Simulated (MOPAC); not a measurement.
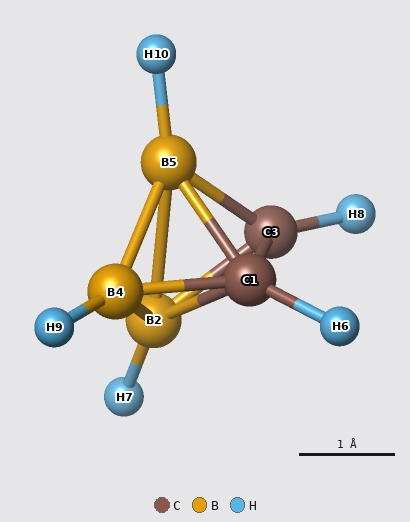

The input geometry (ball-and-stick view, seen at a tilt; atoms are numbered from 1 in the order of the input). Bond lengths as drawn: B–B 1.65 to 1.86 Å, B–C 1.45 to 1.67 Å, B–H 1.16 Å, C–C 1.39 Å and C–H 1.07 to 1.23 Å.

# Single-point calculation, with input and output: C₂H₅B₃

The run: single-point calculation of C₂H₅B₃ (closo-1,2-C2B3). Method and program: PM6-DH2, closed shell, dispersion DH2, COSMO solvent acetone (MOPAC 23.2.5).

A bond length was changed on purpose from its optimised value.

**Output**
```
MOPAC v23.2.5
PM6-DH2 CALCULATION RESULTS

 *  PM6-DH2    - CORRECT DISPERSION AND HYDROGEN BOND TERMS USING PM6-DH2
 *  SINGLET    - SPIN STATE DEFINED AS A SINGLET
 *
 *
 *
 *                 CHARGE ON SYSTEM = 0
 *
 *
 *
 *  EPS=20.5   - USE COSMO IMPLICIT SOLVATION MODEL
 *  1SCF       - DO 1 SCF AND THEN STOP
 *  THREADS=1  - MULTI-THREADING NOT USED
 *  AUX        - OUTPUT AUXILIARY INFORMATION
 *  PL         - MONITOR CONVERGENCE IN DENSITY MATRIX
PM6-DH2 PL SINGLET CHARGE=0 1SCF EPS=20.5 AUX(PRECISION=6) T=10M THREADS=1
 C2H5B3

   ATOM   CHEMICAL          X               Y               Z
  NUMBER   SYMBOL      (ANGSTROMS)     (ANGSTROMS)     (ANGSTROMS)

     1       C          0.00360200  *   0.50772500  *   0.54674700  *
     2       B          0.67159000  *  -0.85147000  *  -0.16170000  *
     3       C          0.67545000  *   0.60820000  *  -0.66696000  *
     4       B         -0.75416000  *  -0.72538000  *   0.66797000  *
     5       B         -0.79160000  *   0.13181000  *  -0.74769000  *
     6       H          0.29719000  *   1.29953000  *   1.43630000  *
     7       H          1.53562000  *  -1.62594000  *  -0.17282000  *
     8       H          1.33629000  *   1.34651000  *  -1.07560000  *
     9       H         -1.42045000  *  -1.23802000  *   1.47299000  *
    10       H         -1.64207000  *   0.50518000  *  -1.44334000  *

          CARTESIAN COORDINATES

    NO.       ATOM           X           Y           Z

     1         C          0.0036      0.5077      0.5467
     2         B          0.6716     -0.8515     -0.1617
     3         C          0.6755      0.6082     -0.6670
     4         B         -0.7542     -0.7254      0.6680
     5         B         -0.7916      0.1318     -0.7477
     6         H          0.2972      1.2995      1.4363
     7         H          1.5356     -1.6259     -0.1728
     8         H          1.3363      1.3465     -1.0756
     9         H         -1.4204     -1.2380      1.4730
    10         H         -1.6421      0.5052     -1.4433

           Empirical Formula: C2 H5 B3  =    10 atoms

      MOLECULAR POINT GROUP   :   C1

 SINGLET STATE CALCULATION

      RHF CALCULATION, NO. OF DOUBLY OCCUPIED LEVELS = 11

 ITERATION   1 PLS= 0.100E+01 0.000E+00 ENERGY     3968.454559 DELTAE 3868.4545594
 ITERATION   2 PLS= 0.751E+00 0.000E+00 ENERGY      130.373983 DELTAE-3838.0805759
 ITERATION   3 PLS= 0.329E-01 0.000E+00 ENERGY      122.324969 DELTAE   -8.0490143
 ITERATION   4 PLS= 0.231E-01 0.000E+00 ENERGY      107.563906 DELTAE  -14.7610635
 ITERATION   5 PLS= 0.144E-01 0.000E+00 ENERGY      113.391673 DELTAE    5.8277678
 ITERATION   6 PLS= 0.107E-01 0.000E+00 ENERGY      113.117657 DELTAE   -0.2740167
 ITERATION   7 PLS= 0.751E-02 0.000E+00 ENERGY      112.591873 DELTAE   -0.5257837
 ITERATION   8 PLS= 0.169E-02 0.000E+00 ENERGY      112.956890 DELTAE    0.3650168
 ITERATION   9 PLS= 0.926E-03 0.000E+00 ENERGY      112.955188 DELTAE   -0.0017024
 ITERATION  10 PLS= 0.543E-03 0.000E+00 ENERGY      112.953346 DELTAE   -0.0018418
 ITERATION  11 PLS= 0.759E-04 0.000E+00 ENERGY      112.954378 DELTAE    0.0010321
 ITERATION  12 PLS= 0.477E-04 0.000E+00 ENERGY      112.954374 DELTAE   -0.0000040
 ITERATION   1 PLS= 0.310E-04 0.000E+00 ENERGY      110.775593 DELTAE   10.7755928
 ITERATION   2 PLS= 0.180E-01 0.000E+00 ENERGY      110.410590 DELTAE   -0.3650032
 ITERATION   3 PLS= 0.995E-02 0.000E+00 ENERGY      110.311965 DELTAE   -0.0986244
 ITERATION   4 PLS= 0.448E-02 0.000E+00 ENERGY      110.246697 DELTAE   -0.0652681
 ITERATION   5 PLS= 0.109E-02 0.000E+00 ENERGY      110.273066 DELTAE    0.0263688
 ITERATION   6 PLS= 0.735E-03 0.000E+00 ENERGY      110.272237 DELTAE   -0.0008285
 ITERATION   7 PLS= 0.495E-03 0.000E+00 ENERGY      110.270150 DELTAE   -0.0020870
 ITERATION   8 PLS= 0.838E-04 0.000E+00 ENERGY      110.271539 DELTAE    0.0013890
 ITERATION   9 PLS= 0.568E-04 0.000E+00 ENERGY      110.271536 DELTAE   -0.0000035

 -------------------------------------------------------------------------------
 PM6-DH2 PL SINGLET CHARGE=0 1SCF EPS=20.5 AUX(PRECISION=6) T=10M THREADS=1
 C2H5B3

     1SCF WAS SPECIFIED, SO BFGS WAS NOT USED
     SCF FIELD WAS ACHIEVED

                              PM6-DH2 CALCULATION

          FINAL HEAT OF FORMATION =        110.01400 KCAL/MOL =     460.29859 KJ/MOL
          VAN DER WAALS AREA      =        106.89 SQUARE ANGSTROMS

          DIELECTRIC ENERGY       =         -0.14606 EV
          COSMO AREA              =        106.89 SQUARE ANGSTROMS
          COSMO VOLUME            =         94.79 CUBIC ANGSTROMS

          IONIZATION POTENTIAL    =         10.124126 EV
          HOMO LUMO ENERGIES (EV) =        -10.124 -1.055
          NO. OF FILLED LEVELS    =         11
          MOLECULAR WEIGHT        =         61.4915         POINT GROUP:  C1

          MOLECULAR DIMENSIONS (Angstroms)

            Atom       Atom       Distance
            H     9    H     8     4.55793
            H    10    H     7     4.03158
            H     6    H     7     2.93584

          SCF CALCULATIONS        =          2

          WALL-CLOCK TIME         =      0.027 SECONDS
          COMPUTATION TIME        =      0.007 SECONDS

   ATOM   CHEMICAL          X               Y               Z
  NUMBER   SYMBOL      (ANGSTROMS)     (ANGSTROMS)     (ANGSTROMS)

     1       C          0.00360200  *   0.50772500  *   0.54674700  *
     2       B          0.67159000  *  -0.85147000  *  -0.16170000  *
     3       C          0.67545000  *   0.60820000  *  -0.66696000  *
     4       B         -0.75416000  *  -0.72538000  *   0.66797000  *
     5       B         -0.79160000  *   0.13181000  *  -0.74769000  *
     6       H          0.29719000  *   1.29953000  *   1.43630000  *
     7       H          1.53562000  *  -1.62594000  *  -0.17282000  *
     8       H          1.33629000  *   1.34651000  *  -1.07560000  *
     9       H         -1.42045000  *  -1.23802000  *   1.47299000  *
    10       H         -1.64207000  *   0.50518000  *  -1.44334000  *

                             CARTESIAN COORDINATES

   1    C        0.003602000     0.507725000     0.546747000
   2    B        0.671590000    -0.851470000    -0.161700000
   3    C        0.675450000     0.608200000    -0.666960000
   4    B       -0.754160000    -0.725380000     0.667970000
   5    B       -0.791600000     0.131810000    -0.747690000
   6    H        0.297190000     1.299530000     1.436300000
   7    H        1.535620000    -1.625940000    -0.172820000
   8    H        1.336290000     1.346510000    -1.075600000
   9    H       -1.420450000    -1.238020000     1.472990000
  10    H       -1.642070000     0.505180000    -1.443340000

           Empirical Formula: C2 H5 B3  =    10 atoms

      MOLECULAR POINT GROUP   :   C1

                  EIGENVALUES
 -32.07401 -21.35389 -18.52402 -17.60284 -16.16419 -14.46299 -13.28750 -12.59355
 -11.95080 -10.42304 -10.12413  -1.05469  -0.31459   0.18383   0.40318   1.10427
   2.35790   2.37642   2.56691   3.91378   4.38099   4.90468   5.08842   5.20582
   5.82127

              NET ATOMIC CHARGES AND DIPOLE CONTRIBUTIONS

  ATOM NO.   TYPE          CHARGE      No. of ELECS.   s-Pop       p-Pop
    1          C          -0.236463        4.2365     1.08754     3.14892
    2          B          -0.016286        3.0163     1.04558     1.97071
    3          C          -0.318365        4.3184     1.09320     3.22516
    4          B          -0.273190        3.2732     1.08472     2.18847
    5          B          -0.118434        3.1184     1.04473     2.07370
    6          H           0.260535        0.7395     0.73946
    7          H           0.165515        0.8345     0.83448
    8          H           0.218453        0.7815     0.78155
    9          H           0.162270        0.8377     0.83773
   10          H           0.155964        0.8440     0.84404
 DIPOLE           X         Y         Z       TOTAL
 POINT-CHG.     1.008     0.597     0.559     1.298
 HYBRID         0.506     1.313     0.285     1.435
 SUM            1.514     1.909     0.843     2.579

          ATOMIC ORBITAL ELECTRON POPULATIONS

     Atom    s        px        py        pz
    1  C   1.08754   0.98215   1.08957   1.07721
    2  B   1.04558   0.75240   0.72687   0.49144
    3  C   1.09320   1.08340   1.10961   1.03216
    4  B   1.08472   0.70213   0.67346   0.81288
    5  B   1.04473   0.79678   0.60059   0.67633
    6  H   0.73946
    7  H   0.83448
    8  H   0.78155
    9  H   0.83773
   10  H   0.84404

 *                    *
 * JOB ENDED NORMALLY *
 *                    *

 TOTAL JOB TIME:             0.04 SECONDS

 == MOPAC DONE ==
```

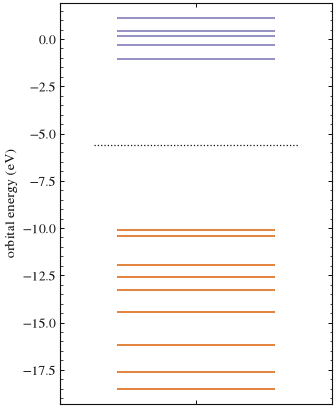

Orbital energies near the frontier; the dotted line parts filled from empty levels, and levels within 0.02 eV of each other stand side by side. Highest filled −10.12 eV, lowest empty −1.05 eV, 9.07 eV apart.

This output came from the following input.

**The input (c2h5b3.mop)**
```
PM6-DH2 PL SINGLET CHARGE=0 1SCF EPS=20.5 AUX(PRECISION=6) T=10M THREADS=1
C2H5B3

C      0.003602     0.507725     0.546747
B      0.671590    -0.851470    -0.161700
C      0.675450     0.608200    -0.666960
B     -0.754160    -0.725380     0.667970
B     -0.791600     0.131810    -0.747690
H      0.297190     1.299530     1.436300
H      1.535620    -1.625940    -0.172820
H      1.336290     1.346510    -1.075600
H     -1.420450    -1.238020     1.472990
H     -1.642070     0.505180    -1.443340
```

Run as:
```bash
mopac c2h5b3.mop
```

**Key numbers**

```json
{"quantity": "outcome", "value": "converged"}
{"quantity": "heat of formation", "value": "110.01 kcal/mol"}
{"quantity": "basis functions", "value": "25"}
{"quantity": "HOMO", "value": "−10.12 eV"}
{"quantity": "LUMO", "value": "−1.05 eV"}
{"quantity": "dipole moment", "value": "2.58 D"}
{"quantity": "hardware", "value": "1 thread of Intel Xeon (Granite Rapids), 64 GiB of memory available, shared host"}
{"quantity": "peak memory", "value": "0.07 GiB"}
```

**Notes**

MOPAC's energies along a path are heats of formation.
